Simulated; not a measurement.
# GaAg2: what a guessed cell relaxes into

The task: take a trial cell of GaAg2 to zero force and stress.

Method: DFT PBE, scalar-relativistic, plane waves, PAW.

## (1) The system as given

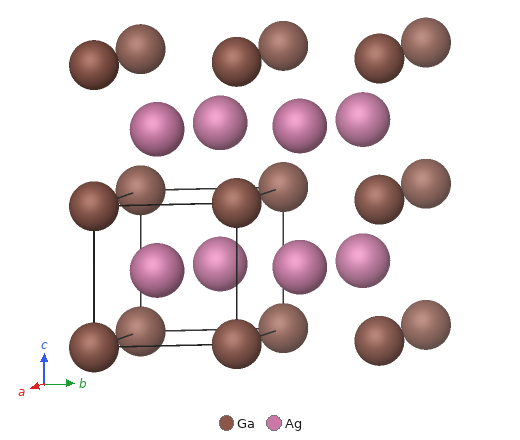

The starting structure, seen slightly off an axis (gallium brown, silver pink). 1×2×2 cells are drawn. Atoms on the faces are drawn again on the opposite ones.

Structure file:

```
CELL_PARAMETERS angstrom
4.17629 0.00000 0.00000
-2.08814 3.61677 0.00000
0.00000 0.00000 4.07811
ATOMIC_POSITIONS crystal
Ga 0.00000 0.00000 0.00000
Ag 0.33333 0.66667 0.50000
Ag 0.66667 0.33333 0.50000
```

A structure generator made this guess: species swapped into a database cell of YGa2 (P6/mmm, No. 191), with Ga on the Y sites and Ag on the Ga sites. Lengths come from tabulated atomic sizes and are only a guess.

## (2) A first look at the guess

input.yaml reads:

```yaml
crystal:
  lattice:
    - [4.17628775, 0.0, 0.0]
    - [-2.08814388, 3.61677129, 0.0]
    - [0.0, 0.0, 4.07810522]
  atoms:
    - { symbol: Ga, position: [0.0, 0.0, 0.0] }
    - { symbol: Ag, position: [0.33333333, 0.66666667, 0.5] }
    - { symbol: Ag, position: [0.66666667, 0.33333333, 0.5] }
basis:
  ecutwfc: 420
kpoints:
  mp_grid: { grid: [6, 6, 4] }
hamiltonian:
  xc: pbe
scf:
  occupations: { method: gaussian, width: 0.1 }
  lower_state_search: "off"
output:
  forces: true
  stress: true
  eigenvalues: true
```

On the command line:

```sh
$ dft run input.yaml --threads 1 --pin off --max-ram 2048MiB --backend cpu --events-out ev --progress --plain --runs-dir out
```

Output, cut to the lines that bear on the results:

```text
[...]
SCF converged after 6 iterations
Free energy (F): -18962.201528 eV
[...]
E sigma→0 (E₀):  -18962.199322 eV
Entropy (-TS):   -0.004413 eV (-1.471 meV/atom)
Fermi energy:    12.146847 eV
[...]
--- Forces (eV/Å), atoms counted from 1 ---
  atom   1  Ga     0.00000000     0.00000000     0.00000000
  atom   2  Ag    -0.00000000     0.00000000     0.00000000
  atom   3  Ag     0.00000000    -0.00000000     0.00000000
[...]
--- Stress (GPa, compression-positive) ---
       20.367733       0.000000       0.000000
        0.000000      20.367733       0.000000
        0.000000       0.000000      -5.284379
  P = ⅓ Tr σ = 11.8170 GPa (118.170 kbar)
--- Band table (eV; the first three rows and the last of 21) ---
[...]
```

It took 1.2 s on 1 thread of Intel Xeon 6975P-C (Granite Rapids), shared host; peak memory 0.36 GiB.

The probe gives pressure 11.8 GPa, largest force 0.00 eV/Å, gap on this mesh none (metal). A guess like this is first relaxed loosely on the coarse mesh.

## (3) A loose first relaxation

Edit input.yaml of step 2 so:

```diff
@@ -22 +22,6 @@
   eigenvalues: true
+relax:
+  adjacent_minimum: "off"
+  f_tol: 0.04
+  max_steps: 70
+  cell: { stress_tol: 0.4 }
```

On the command line:

```sh
$ dft run input.yaml --threads 1 --pin off --max-ram 2048MiB --backend cpu --events-out ev --progress --plain --runs-dir out
```

Output:

```text
Warning: RAYON_NUM_THREADS=1 ignored (pool sized by the plan → 1); use --threads N
Engine: dft, x86_64-unknown-linux-gnu
Pseudopotentials: kind: paw
Pseudopotential: Ga, paw, valence charge 13, recommended cutoff 420 eV (normal), Ga.paw
Pseudopotential: Ag, paw, valence charge 19, recommended cutoff 420 eV (normal), Ag.paw
Functional definition: PBE
  parameter kappa = 0.804
  parameter beta = 0.06672455060314922
  exchange = pbe_x(kappa = kappa, mu = beta*pi^2/3)
  correlation = pbe_c(beta = beta)
Crystal: 3 atoms, lattice volume = 61.598 Å³
Basis set: ecut = 420 eV, 1183 PW (Γ), exchange–correlation on 60×60×60 points (8 copies of the dense FFT grid, shifted against one another)
Bands: 31, of which v1, the nominal top of the filled ones, is band 26 counted from 1 (25 counted from 0)
Symmetry: 24 space group operations
Space group: P6/mmm (ITA 191), of the structure as read, at distance tolerance 3.9e-5 Å
k-points: 21 of 144
Non-local potential: Ga, projectors of the file, l = 0: 2, l = 1: 2, l = 2: 3, l = 3: 1
Non-local potential: Ag, projectors of the file, l = 0: 3, l = 1: 2, l = 2: 2, l = 3: 1
PAW form: soft (Blöchl's): semilocal exchange-correlation on the pseudo side does not see the compensation charge
PAW one-centre angular grid: Ga, 590 points (default); XC on 64 Gauss nodes
PAW one-centre angular grid: Ag, 590 points (default); XC on 64 Gauss nodes
Initial density: superposition of atomic densities (neutral atoms: chi_scale 0, normalization atom), corrected by the library's trained network
Initial wavefunctions: pseudopotential atomic-orbital guess
Functional: x = pbe(κ = 0.804, μ = 0.2195149727645171), c = pbe(β = 0.06672455060314922)
SCF iter   1: F=—  HF=-18962.199666 eV  |F-HF|=—  |Δ(HF+E_count)|=         —  Δρ=2.24e-3  dr2=1.44e-3  ethr=1.77e-3  ⟨swp⟩=5.9  Hψ=2301  notcnv=0
preconditioner: auto → Resta (q_TF=auto, 2.644 Å⁻¹)  ε∞=6.4  [insulator: Δε(μ)=0.323 eV  Ē_g=12.010 eV  σ=0.100 eV  W_gap=0.74  n_scr=20 (ndim 8)  ℏωp=28.0 eV  f_vac=0.000  D(μ)=0.88/eV (n_scr^D=2)  ε∞_Penn≈6.4]
SCF iter   2: F=—  HF=-18962.201440 eV  |F-HF|=—  |Δ(HF+E_count)|=   1.77e-3  Δρ=1.12e-3  dr2=3.35e-4  ethr=2.82e-6  ⟨swp⟩=2.9  Hψ=1434  notcnv=0
SCF iter   3: F=—  HF=-18962.201531 eV  |F-HF|=—  |Δ(HF+E_count)|=   9.10e-5  Δρ=2.70e-4  dr2=4.13e-5  ethr=6.56e-7  ⟨swp⟩=2.1  Hψ=1035  notcnv=0
SCF iter   4: F=—  HF=-18962.201529 eV  |F-HF|=—  |Δ(HF+E_count)|=   1.81e-6  Δρ=1.08e-4  dr2=8.10e-6  ethr=8.11e-8  ⟨swp⟩=2.0  Hψ=951  notcnv=0
SCF iter   5: F=—  HF=-18962.201529 eV  |F-HF|=—  |Δ(HF+E_count)|=   5.82e-7  Δρ=4.39e-5  dr2=1.32e-6  ethr=1.59e-8  ⟨swp⟩=2.0  Hψ=947  notcnv=0
SCF iter   6: F=-18962.201528 eV  HF=-18962.201528 eV  |F-HF|=1.10e-8  |Δ(HF+E_count)|=   8.17e-8  Δρ=8.95e-6  dr2=5.71e-8  ethr=1.96e-10  ⟨swp⟩=5.6  Hψ=2933  notcnv=0
SCF 1 converged in 6 iterations: F = -18962.201528 eV  dr2 = 5.71e-8
relax step   1: F+E_penalty+E_count = -18962.20152849 eV  Δ(F+E_penalty+E_count) = +0.000e0 eV  max|allowed force component| = 6.785e-17 eV/Å  Δτ_max = 0.0000 Å  P = +11.817 GPa  Ω = 61.598 Å³  (6 SCF iters, dr2 threshold 1.00e-7 eV, accepted)
Crystal: 3 atoms, lattice volume = 65.659 Å³
Basis set: ecut = 420 eV, 1315 PW (Γ), exchange–correlation on 60×60×60 points (8 copies of the dense FFT grid, shifted against one another)
Initial density: handed on by an earlier stage of this run
Initial wavefunctions: those handed on with the density
iter 1 solved again at ethr=4.32e-5 eV; its pass at ethr=3.10e-3 eV (dr2=2.20e-2 eV) is discarded
SCF iter   1: F=—  HF=-18962.768795 eV  |F-HF|=—  |Δ(HF+E_count)|=         —  Δρ=4.65e-3  dr2=2.22e-2  ethr=4.32e-5  ⟨swp⟩=2.0  Hψ=4132  notcnv=0
preconditioner: auto → Resta (q_TF=auto, 2.616 Å⁻¹)  ε∞=6.4  [insulator: Δε(μ)=0.135 eV  Ē_g=11.663 eV  σ=0.100 eV  W_gap=0.62  n_scr=20 (ndim 8)  ℏωp=27.1 eV  f_vac=0.000  D(μ)=1.40/eV (n_scr^D=8)  ε∞_Penn≈6.4]
SCF iter   2: F=—  HF=-18962.763572 eV  |F-HF|=—  |Δ(HF+E_count)|=   5.22e-3  Δρ=2.05e-3  dr2=2.51e-3  ethr=4.32e-5  ⟨swp⟩=2.0  Hψ=869  notcnv=0
SCF iter   3: F=—  HF=-18962.763153 eV  |F-HF|=—  |Δ(HF+E_count)|=   4.19e-4  Δρ=9.54e-4  dr2=4.85e-4  ethr=4.92e-6  ⟨swp⟩=1.9  Hψ=803  notcnv=0
SCF iter   4: F=—  HF=-18962.763124 eV  |F-HF|=—  |Δ(HF+E_count)|=   2.88e-5  Δρ=2.16e-4  dr2=3.13e-5  ethr=9.51e-7  ⟨swp⟩=2.2  Hψ=1150  notcnv=0
SCF iter   5: F=—  HF=-18962.763110 eV  |F-HF|=—  |Δ(HF+E_count)|=   1.43e-5  Δρ=1.08e-4  dr2=9.66e-6  ethr=6.14e-8  ⟨swp⟩=3.0  Hψ=1018  notcnv=0
SCF iter   6: F=—  HF=-18962.763109 eV  |F-HF|=—  |Δ(HF+E_count)|=   6.46e-7  Δρ=3.80e-5  dr2=1.11e-6  ethr=1.89e-8  ⟨swp⟩=2.0  Hψ=1044  notcnv=0
SCF iter   7: F=-18962.763109 eV  HF=-18962.763109 eV  |F-HF|=2.47e-8  |Δ(HF+E_count)|=   1.42e-7  Δρ=8.81e-6  dr2=6.88e-8  ethr=5.88e-10  ⟨swp⟩=7.0  Hψ=3254  notcnv=0
SCF 2 converged in 7 iterations: F = -18962.763109 eV  dr2 = 6.88e-8
relax step   2: F+E_penalty+E_count = -18962.76310924 eV  Δ(F+E_penalty+E_count) = -5.616e-1 eV  max|allowed force component| = 6.785e-17 eV/Å  Δτ_max = 0.0000 Å  P = +2.797 GPa  Ω = 65.659 Å³  energy of the carried Pulay correction = -1.691e-3 eV  (7 SCF iters, dr2 threshold 3.00e-7 eV, accepted)
Crystal: 3 atoms, lattice volume = 65.307 Å³
Basis set: ecut = 420 eV, 1279 PW (Γ), exchange–correlation on 60×60×60 points (8 copies of the dense FFT grid, shifted against one another)
iter 1 solved again at ethr=1.10e-5 eV; its pass at ethr=3.10e-3 eV (dr2=5.63e-3 eV) is discarded
SCF iter   1: F=—  HF=-18963.002933 eV  |F-HF|=—  |Δ(HF+E_count)|=         —  Δρ=2.73e-3  dr2=5.53e-3  ethr=1.10e-5  ⟨swp⟩=2.1  Hψ=4320  notcnv=0
preconditioner: auto → Kerker (q_TF=auto, 2.618 Å⁻¹)  [metal: Δε(μ)=0.088 eV  Ē_g=11.601 eV  σ=0.100 eV  W_gap=0.43  n_scr=20 (ndim 8)  ℏωp=27.2 eV  f_vac=0.000  D(μ)=1.62/eV (n_scr^D=8)]
SCF iter   2: F=—  HF=-18963.002293 eV  |F-HF|=—  |Δ(HF+E_count)|=   6.40e-4  Δρ=1.78e-3  dr2=2.75e-3  ethr=1.08e-5  ⟨swp⟩=1.0  Hψ=651  notcnv=0
SCF iter   3: F=—  HF=-18963.001881 eV  |F-HF|=—  |Δ(HF+E_count)|=   4.12e-4  Δρ=4.55e-4  dr2=1.99e-4  ethr=5.40e-6  ⟨swp⟩=2.2  Hψ=922  notcnv=0
SCF iter   4: F=—  HF=-18963.001854 eV  |F-HF|=—  |Δ(HF+E_count)|=   2.73e-5  Δρ=2.70e-4  dr2=5.43e-5  ethr=3.91e-7  ⟨swp⟩=2.2  Hψ=1140  notcnv=0
SCF iter   5: F=—  HF=-18963.001843 eV  |F-HF|=—  |Δ(HF+E_count)|=   1.14e-5  Δρ=1.31e-4  dr2=1.48e-5  ethr=1.07e-7  ⟨swp⟩=2.6  Hψ=1253  notcnv=0
SCF iter   6: F=—  HF=-18963.001838 eV  |F-HF|=—  |Δ(HF+E_count)|=   4.79e-6  Δρ=9.09e-5  dr2=6.25e-6  ethr=2.91e-8  ⟨swp⟩=2.0  Hψ=959  notcnv=0
SCF iter   7: F=—  HF=-18963.001836 eV  |F-HF|=—  |Δ(HF+E_count)|=   1.45e-6  Δρ=2.31e-5  dr2=4.23e-7  ethr=1.23e-8  ⟨swp⟩=2.3  Hψ=1169  notcnv=0
SCF iter   8: F=-18963.001836 eV  HF=-18963.001836 eV  |F-HF|=3.72e-8  |Δ(HF+E_count)|=   1.20e-7  Δρ=7.86e-6  dr2=4.90e-8  ethr=5.88e-10  ⟨swp⟩=6.8  Hψ=3301  notcnv=0
SCF 3 converged in 8 iterations: F = -18963.001836 eV  dr2 = 4.90e-8
relax step   3: F+E_penalty+E_count = -18963.00183629 eV  Δ(F+E_penalty+E_count) = -2.387e-1 eV  max|allowed force component| = 1.156e-17 eV/Å  Δτ_max = 0.0000 Å  P = +0.209 GPa  Ω = 65.307 Å³  energy of the carried Pulay correction = -1.756e-3 eV  (8 SCF iters, dr2 threshold 3.00e-7 eV, accepted)
[... from here on, the SCF cycles and remarks between the steps are left out ...]
relax step   4: F+E_penalty+E_count = -18963.22240249 eV  Δ(F+E_penalty+E_count) = -2.206e-1 eV  max|allowed force component| = 9.637e-18 eV/Å  Δτ_max = 0.0000 Å  P = -1.264 GPa  Ω = 64.010 Å³  energy of the carried Pulay correction = -1.460e-3 eV  (7 SCF iters, dr2 threshold 3.00e-7 eV, accepted)
relax step   5: F+E_penalty+E_count = -18963.43971068 eV  Δ(F+E_penalty+E_count) = -2.173e-1 eV  max|allowed force component| = 1.426e-17 eV/Å  Δτ_max = 0.0000 Å  P = -2.120 GPa  Ω = 61.943 Å³  energy of the carried Pulay correction = -8.486e-4 eV  (7 SCF iters, dr2 threshold 3.00e-7 eV, accepted)
relax step   6: F+E_penalty+E_count = -18963.68229146 eV  Δ(F+E_penalty+E_count) = -2.426e-1 eV  max|allowed force component| = 1.773e-17 eV/Å  Δτ_max = 0.0000 Å  P = -2.445 GPa  Ω = 59.289 Å³  energy of the carried Pulay correction = +3.493e-5 eV  (7 SCF iters, dr2 threshold 3.00e-7 eV, accepted)
relax step   7: F+E_penalty+E_count = -18963.90504334 eV  Δ(F+E_penalty+E_count) = -2.228e-1 eV  max|allowed force component| = 1.619e-17 eV/Å  Δτ_max = 0.0000 Å  P = -1.076 GPa  Ω = 56.526 Å³  energy of the carried Pulay correction = +1.014e-3 eV  (7 SCF iters, dr2 threshold 3.00e-7 eV, accepted)
relax step   8: F+E_penalty+E_count = -18963.98909257 eV  Δ(F+E_penalty+E_count) = -8.405e-2 eV  max|allowed force component| = 2.005e-17 eV/Å  Δτ_max = 0.0000 Å  P = +2.006 GPa  Ω = 53.802 Å³  energy of the carried Pulay correction = +2.031e-3 eV  (6 SCF iters, dr2 threshold 3.00e-7 eV, accepted)
relax step   9: F+E_penalty+E_count = -18963.99553007 eV  Δ(F+E_penalty+E_count) = -6.438e-3 eV  max|allowed force component| = 1.388e-17 eV/Å  Δτ_max = 0.0000 Å  P = -0.649 GPa  Ω = 55.488 Å³  energy of the carried Pulay correction = +1.313e-3 eV  (6 SCF iters, dr2 threshold 3.00e-7 eV, accepted)
relax step  10: F+E_penalty+E_count = -18963.99672498 eV  Δ(F+E_penalty+E_count) = -1.195e-3 eV  max|allowed force component| = 1.696e-17 eV/Å  Δτ_max = 0.0000 Å  P = -0.004 GPa  Ω = 55.049 Å³  energy of the carried Pulay correction = +1.498e-3 eV  (6 SCF iters, dr2 threshold 3.00e-7 eV, accepted)
relax step  11: F+E_penalty+E_count = -18964.01336544 eV  Δ(F+E_penalty+E_count) = -1.664e-2 eV  max|allowed force component| = 1.619e-17 eV/Å  Δτ_max = 0.0000 Å  P = +0.705 GPa  Ω = 55.049 Å³  stress off target by 1.10e0 GPa  SCF on the basis re-selected at this cell (its energy is not comparable with the rows above)  (6 SCF iters)
relax step  12: F+E_penalty+E_count = -18964.01541961 eV  Δ(F+E_penalty+E_count) = -2.054e-3 eV  max|allowed force component| = 6.168e-18 eV/Å  Δτ_max = 0.0000 Å  P = +0.181 GPa  Ω = 55.459 Å³  energy of the carried Pulay correction = -1.566e-4 eV  (6 SCF iters, dr2 threshold 3.00e-7 eV, accepted)
Basis set: ecut = 420 eV, 1101 PW (Γ), exchange–correlation on 72×72×40 points (8 copies of the dense FFT grid, shifted against one another)
iter 1 solved again at ethr=3.14e-9 eV; its pass at ethr=3.10e-3 eV (dr2=1.60e-6 eV) is discarded
SCF iter   1: F=—  HF=-18964.015381 eV  |F-HF|=—  |Δ(HF+E_count)|=         —  Δρ=2.60e-4  dr2=8.12e-7  ethr=3.14e-9  ⟨swp⟩=3.8  Hψ=4246  notcnv=0
preconditioner: auto → none  [insulator: Δε(μ)=0.373 eV  Ē_g=12.423 eV  σ=0.100 eV  W_gap=0.80  n_scr=14 (ndim 8)  ℏωp=29.5 eV  f_vac=0.000  D(μ)=0.63/eV (n_scr^D=0)  ε∞_Penn≈6.6]
SCF iter   2: F=—  HF=-18964.015532 eV  |F-HF|=—  |Δ(HF+E_count)|=   1.51e-4  Δρ=1.30e-4  dr2=2.05e-7  ethr=1.59e-9  ⟨swp⟩=1.0  Hψ=651  notcnv=0
SCF iter   3: F=—  HF=-18964.015576 eV  |F-HF|=—  |Δ(HF+E_count)|=   4.42e-5  Δρ=5.95e-6  dr2=7.43e-9  ethr=4.01e-10  ⟨swp⟩=2.1  Hψ=983  notcnv=0
iter 4 did not close the SCF: its close was put off for the readings that it lacked (scf_convergence_deferred on its scf_iter line)
SCF iter   4: F=-18964.015576 eV  HF=-18964.015576 eV  |F-HF|=9.93e-10  |Δ(HF+E_count)|=   3.55e-8  Δρ=8.26e-7  dr2=5.62e-11  ethr=1.46e-11  ⟨swp⟩=2.0  Hψ=1012  notcnv=0
iter 5 did not close the SCF: its close was put off for the readings that it lacked (scf_convergence_deferred on its scf_iter line)
SCF iter   5: F=-18964.015576 eV  HF=-18964.015576 eV  |F-HF|=3.64e-11  |Δ(HF+E_count)|=   1.00e-9  Δρ=1.57e-7  dr2=3.69e-12  ethr=1.00e-12  ⟨swp⟩=2.0  Hψ=756  notcnv=0
SCF iter   6: F=-18964.015576 eV  HF=-18964.015576 eV  |F-HF|=0.00e0  |Δ(HF+E_count)|=  3.27e-11  Δρ=1.50e-8  dr2=3.44e-14  ethr=1.00e-12  ⟨swp⟩=1.0  Hψ=1386  notcnv=0
SCF 13 converged in 6 iterations: F = -18964.015576 eV  dr2 = 3.44e-14
relax step  13: F+E_penalty+E_count = -18964.01557622 eV  Δ(F+E_penalty+E_count) = -1.566e-4 eV  max|allowed force component| = 1.850e-17 eV/Å  Δτ_max = 0.0000 Å  P = +0.178 GPa  Ω = 55.459 Å³  stress off target by 2.94e-1 GPa  SCF on the basis re-selected at this cell (its energy is not comparable with the rows above)  (6 SCF iters)
basis re-selected at this cell: Δ(F+E_penalty+E_count) = -1.566e-4 eV, ΔP = -0.003 GPa vs the last step (what re-selecting the basis moved, of the pressure what is left beyond the Pulay correction that the steps carried, after the strain that the cell walked since its last selection, with what the two solves' SCF thresholds leave and, on support functions, any second-order correction that the steps lacked; it is no measure of the basis error at this ecutwfc). The dense FFT grid was sized anew with the basis: this SCF ran on 36×36×20 points, the steps before it on 32×32×20, so part of this shift can come from that change (see relax.cell in the input reference). This SCF's stress stands 2.94e-1 GPa from its target on what of the cell is left free (relax.cell.stress_tol is 4.00e-1 GPa) and its largest allowed force component is 1.85e-17 eV/Å (relax.f_tol is 4.00e-2 eV/Å): within both
SCF converged after 6 iterations
Free energy (F): -18964.015576 eV
Harris-Foulkes:  -18964.015576 eV  (|F-HF|=0.00e0)
Internal energy: -18964.012422 eV  (E = F + TS)
E sigma→0 (E₀):  -18964.013999 eV
Entropy (-TS):   -0.003154 eV (-1.051 meV/atom)
Fermi energy:    14.103703 eV
--- Per-component energies (eV) ---
  E_band       = -583.598494
  E_kinetic    = 1168.998807
  E_local      = -6627.626002  (includes V_loc(G=0)·N_el)
  E_nonlocal   = 583.395796
  E_hartree    = 3025.240435
  E_xc         = -438.316466
  E_vxc        = -526.907252  (∫ρ·V_xc dr)
  E_paw        = -9791.419659  (= ΣΔE_a)
  E_vpaw       = -1231.941209  (= ΣTr[D̂ρ^β])
  E_aug_tail   = 0.000504  (compensation charges beyond the density's cutoff)
  E_ewald      = -6884.285836
  E_smearing   = -0.003154  (= −TS)
  E_closure    = 0.000000  (closes the sum)
  Σ components = -18964.015576   (vs F -18964.015576, Δ=0.00e0)
--- Forces (eV/Å), atoms counted from 1 ---
  atom   1  Ga    -0.00000000    -0.00000000     0.00000000
  atom   2  Ag     0.00000000     0.00000000     0.00000000
  atom   3  Ag    -0.00000000    -0.00000000    -0.00000000
  max |Σ_I F_I| component: 1.39e-17 eV/Å
--- Stress (GPa, compression-positive) ---
        0.293744      -0.000000       0.000000
       -0.000000       0.293744       0.000000
        0.000000       0.000000      -0.052791
  P = ⅓ Tr σ = 0.1782 GPa (1.782 kbar)
--- Band table (eV; the first three rows and the last of 21) ---
  k-point 0: bands = ["-78.1800", "-78.1637", "-41.7018", "-41.7018", "-41.6050", "-41.6050", "-41.6048", "-41.5878", "-0.9992", "-0.8452", "-0.8452", "-0.7318", "-0.7318", "4.7483", "7.9102", "8.4837", "8.7332", "8.7332", "9.0281", "9.0281", "9.8664", "9.8664", "10.4485", "10.4485", "13.4449", "15.5800", "15.5800", "16.3072", "16.3072", "18.2219", "23.4118"]
  k-point 1: bands = ["-78.1752", "-78.1590", "-41.6958", "-41.6958", "-41.6694", "-41.6506", "-41.5997", "-41.5997", "-0.8359", "-0.8359", "-0.8230", "-0.8141", "-0.8141", "5.9394", "8.7950", "8.8497", "8.8497", "9.0125", "9.0125", "9.3207", "9.3207", "9.7299", "9.9370", "9.9370", "14.4362", "16.5614", "16.5614", "17.0967", "18.1245", "18.1245", "18.8031"]
  k-point 2: bands = ["-78.1704", "-78.1543", "-41.7335", "-41.7128", "-41.6897", "-41.6897", "-41.5945", "-41.5945", "-0.8938", "-0.8938", "-0.8266", "-0.8266", "-0.6513", "8.1481", "8.3111", "8.3111", "9.2435", "9.2435", "9.3193", "9.3193", "9.5441", "9.5441", "9.6104", "11.2167", "12.6683", "18.0748", "18.3220", "18.3220", "18.7329", "20.2827", "20.8673"]
  k-point 20: bands = ["-78.1623", "-78.1623", "-41.7232", "-41.7232", "-41.6991", "-41.6422", "-41.6422", "-41.5851", "-0.8943", "-0.8943", "-0.8197", "-0.8197", "-0.6494", "7.4647", "8.2889", "8.5210", "8.5210", "9.0510", "9.0510", "9.6559", "10.6124", "10.6124", "10.7321", "12.2652", "12.4494", "14.9499", "14.9499", "16.0967", "16.0967", "21.6472", "21.6472"]
--- Relaxed structure (11 steps of the walk, 11 accepted, 2 SCFs on fresh bases) ---
  F+E_penalty+E_count = -18964.01557622 eV   max|allowed force component| = 1.850e-17 eV/Å   (the final SCF, on the basis selected at the relaxed cell)
  cell:  # Å, volume = 55.4589 Å³
    - [4.790227434128276, 3.311121387108242e-9, 0.0]
    - [-2.395113719931653, 4.148458646204675, 0.0]
    - [0.0, 0.0, 2.7907995010305053]
  atoms:
    - { symbol: Ga, position: [-6.714085134458075e-35, -3.180207064032972e-35, 0.0] }
    - { symbol: Ag, position: [0.3333333333333332, 0.6666666666666665, 0.5000000000000001] }
    - { symbol: Ag, position: [0.6666666666666666, 0.3333333333333333, 0.5000000000000001] }
```

Run time: 19 s. Hardware: 1 thread of Intel Xeon 6975P-C (Granite Rapids), shared host; peak memory 0.38 GiB.

The steps of the relaxation:

| step | E - E(step 1) (eV/cell) | largest force component (eV/Å) | pressure (GPa) | volume (Å³) |
| --- | --- | --- | --- | --- |
| 1 | 0.0000 | 0.0000 | 11.82 | 61.60 |
| 2 | -0.5616 | 0.0000 | 2.80 | 65.66 |
| 3 | -0.8003 | 0.0000 | 0.21 | 65.31 |
| 4 | -1.0209 | 0.0000 | -1.26 | 64.01 |
| 5 | -1.2382 | 0.0000 | -2.12 | 61.94 |
| 6 | -1.4808 | 0.0000 | -2.45 | 59.29 |
| 7 | -1.7035 | 0.0000 | -1.08 | 56.53 |
| 8 | -1.7876 | 0.0000 | 2.01 | 53.80 |
| 9 | -1.7940 | 0.0000 | -0.65 | 55.49 |
| 10 | -1.7952 | 0.0000 | 0.00 | 55.05 |
| 11 | -1.8118 | 0.0000 | 0.70 | 55.05 |
| 12 | -1.8139 | 0.0000 | 0.18 | 55.46 |
| 13 | -1.8140 | 0.0000 | 0.18 | 55.46 |

Step 1 is the start. Steps 11, 13 each repeat the geometry before them on a plane-wave basis chosen anew, so the energy can jump there without any move.

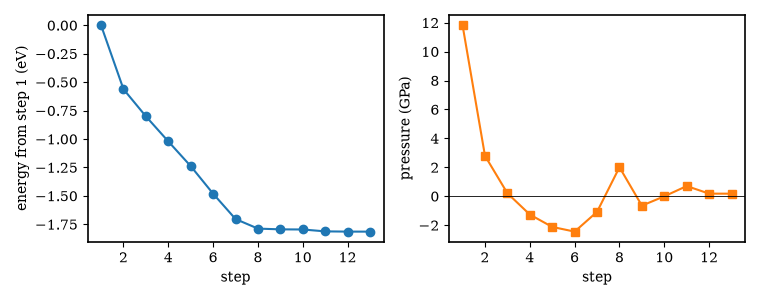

Energy and pressure along the relaxation.

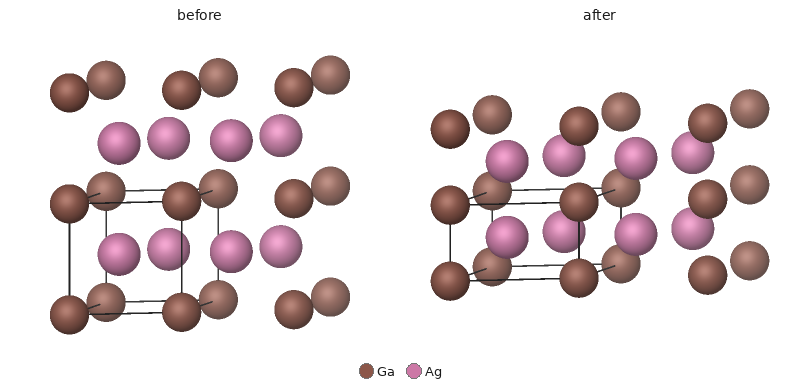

The structure before (left) and after (right) the relaxation, drawn at the same scale.

|  | before | after | change |
| --- | --- | --- | --- |
| a (Å) | 4.176 | 4.790 | +14.7 % |
| b (Å) | 4.176 | 4.790 | +14.7 % |
| c (Å) | 4.078 | 2.791 | -31.6 % |
| volume (Å³/atom) | 20.53 | 18.49 | -10.0 % |
| shortest distance (Å) | 2.411 | 2.766 | +14.7 % |
| space group (0.01 Å) | P6/mmm | P6/mmm | same |

Forces and stress were held to the start's 24 operations: a distortion of lower symmetry was not tested.

(Continued in part 2 of 2.)
